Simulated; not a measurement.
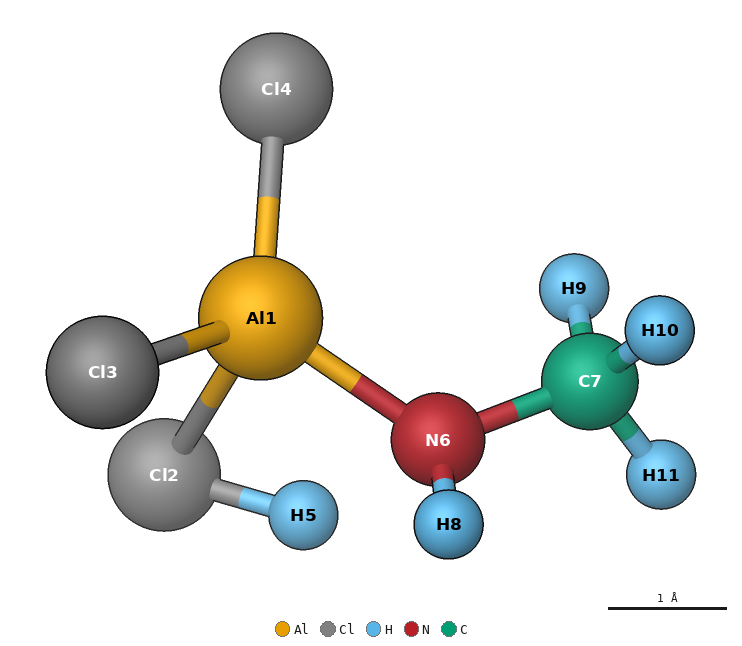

(Drawn from a calculation with the program.)

Numbered structure. Geometry: start.

What are the angles Cl2–Al1–Cl3, Cl2–Al1–Cl4, Cl2–Al1–N6, Cl3–Al1–Cl4, Cl3–Al1–N6, Cl4–Al1–N6, Al1–Cl2–H5, Al1–N6–C7, Al1–N6–H8, C7–N6–H8, N6–C7–H9, N6–C7–H10, N6–C7–H11?

```tsv
angle	degrees
Cl2–Al1–Cl3	103.7
Cl2–Al1–Cl4	103.9
Cl2–Al1–N6	85.2
Cl3–Al1–Cl4	120.9
Cl3–Al1–N6	117.0
Cl4–Al1–N6	116.5
Al1–Cl2–H5	65.2
Al1–N6–C7	124.1
Al1–N6–H8	115.2
C7–N6–H8	111.9
N6–C7–H9	110.0
N6–C7–H10	113.1
N6–C7–H11	111.8
```

Time and hardware: the PBE0-D4/def2-SVP run behind this (11 atoms in its input) took 63 s on 8 threads of Arm Neoverse V1. The host was shared, so the time is rough. The program was a development build.
